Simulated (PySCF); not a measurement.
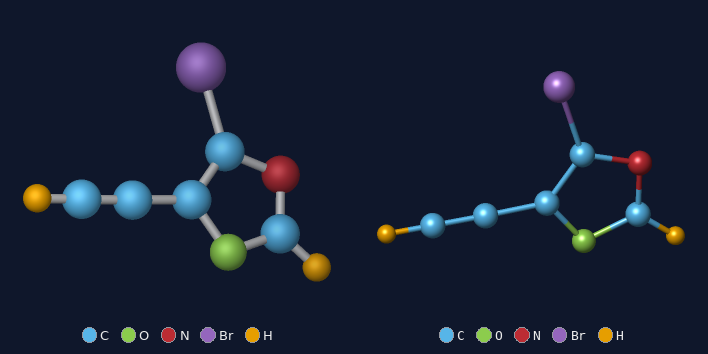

Both panels show the same species.

Computed geometry: GFN2-xTB optimisation. No frequency run is at hand to confirm it as a minimum.

Description:

It has 10 atoms: 5 carbon, 2 hydrogen, 1 bromine, 1 nitrogen and 1 oxygen (C5H2BrNO). Its SMILES string is `C#Cc1ocnc1Br`. Independent rings (smallest set): 1 of 5 members, 1 of them aromatic. Among its groups: alkyne, C–Br bond. This geometry has Cs symmetry. All atoms lie on one plane. Coordination: 2 C linear; 3 C trigonal planar; 1 O bent; 1 N bent.

The parts below concern this one geometry. Atoms keep their numbers from picture to picture.

**Electronic properties**

No frequency run is at hand to confirm it as a minimum. Level of theory: B3LYP/pcJ-1 (pcSseg-1 on Br), gas phase (PySCF 2.14.0).

Estimate the HOMO energy (Kohn–Sham orbital).

−6.77 eV.

Give the dipole moment at this level.

1.71 D.

Estimate the HOMO–LUMO gap.

5.16 eV.

**Quadrupole coupling**

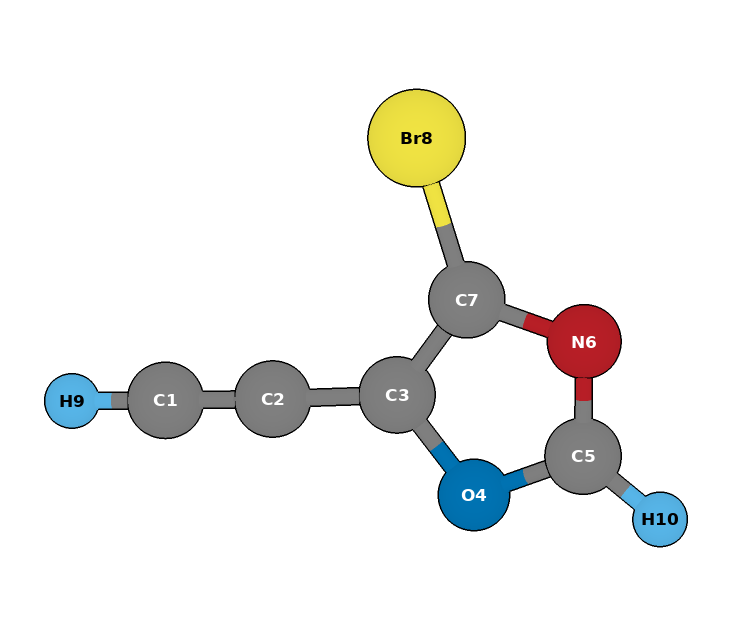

No frequency run is at hand to confirm it as a minimum. Electric field gradients from the ground-state density, B3LYP/pcJ-1 (pcSseg-1 on Br) (PySCF 2.14.0), non-relativistic apart from any core potentials.

Give the largest field-gradient component, the quadrupole coupling constant and the asymmetry for 17O at O4 (Q = −25.6 mb), 14N at N6 (Q = 20.44 mb), 79Br at Br8 (Q = 313 mb), 2H at H9 (Q = 2.86 mb), 2H at H10 (Q = 2.86 mb).

```
atom  V_zz (a.u.)  e²qQ/h (MHz)     η
  O4        1.419         −8.53  0.03
  N6       −0.972         −4.67  0.11
 Br8        8.491         624.5  0.08
  H9        0.382         0.256  0.02
 H10        0.326         0.219  0.10
```

**Spin–spin coupling**

No frequency run is at hand to confirm it as a minimum. Properties computed with B3LYP/pcJ-1 (pcSseg-1 on Br) indirect spin-spin coupling, non-relativistic, gas phase (PySCF 2.14.0). Isotopes: 13C, 1H, 15N, 17O.

Give the spin–spin coupling constants of these pairs, with the number of bonds between them: C5/N6, N6/C7, C3/N6, O4/N6, N6/H10, C2/N6.

```csv
pair,bonds apart,J (Hz)
"C5, N6",1,0.9
"N6, C7",1,3.2
"C3, N6",2,1.4
"O4, N6",2,−2.6
"N6, H10",2,−14.4
"C2, N6",3,−0.6
```

The geometry is semi-empirical. Around Br such bond lengths and angles can be off by a tenth of an ångström or more and by several degrees, and values that hang on the shape move with them.

The PySCF run behind this (10 atoms in its input) took 54 s of wall time on one thread of Arm Neoverse V1, with a peak memory of 1 GiB. The host was shared with other jobs, which can slow a run.
